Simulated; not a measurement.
# Atomic motion in the optical modes of MgI₂

A single layer of MgI₂ with a hexagonal cell, 3.3 Å from its lowest to its highest nuclei; a = 4.206 Å in the plane. Drawn are three of the zone-centre modes. The arrows give direction and relative size of each atom's displacement. Modes computed with PBE by linear response (a plane-wave cutoff of 420 eV and 6 × 6 × 1 k-points).

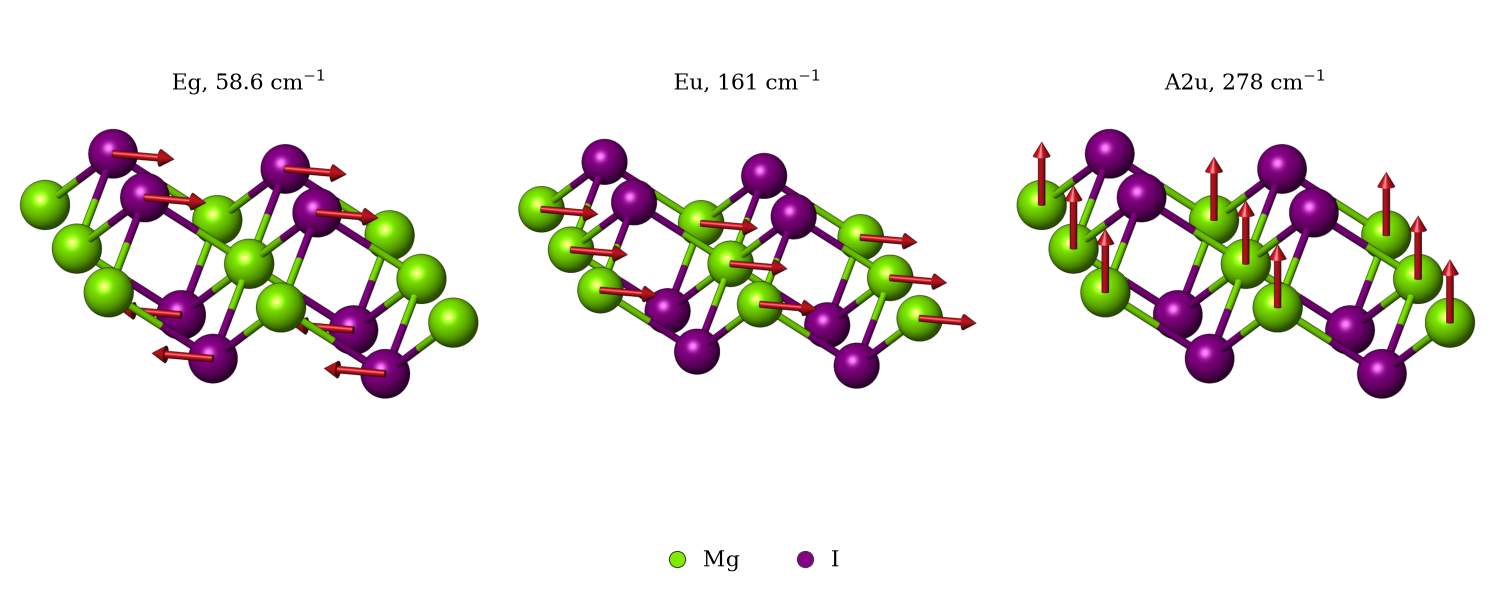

The Eg mode at 58.6 cm⁻¹ is twofold, so the motion can also point elsewhere; in it the Mg atom stays at rest and the I atoms move. It is seen in Raman scattering. The Eu mode at 161 cm⁻¹ is twofold, so the motion can also point elsewhere; in it Mg has 91 % of the kinetic energy. It absorbs infrared light. The A2u mode at 278 cm⁻¹: Mg has 91 % of the kinetic energy. It absorbs infrared light.

The run (DFPT phonons and Raman tensors, PBE, MgI2, 3 atoms, k-mesh 6×6×1, cutoff 420 eV) took 7.4 min on 8 threads of Intel Xeon 6975P-C (Granite Rapids), shared host.
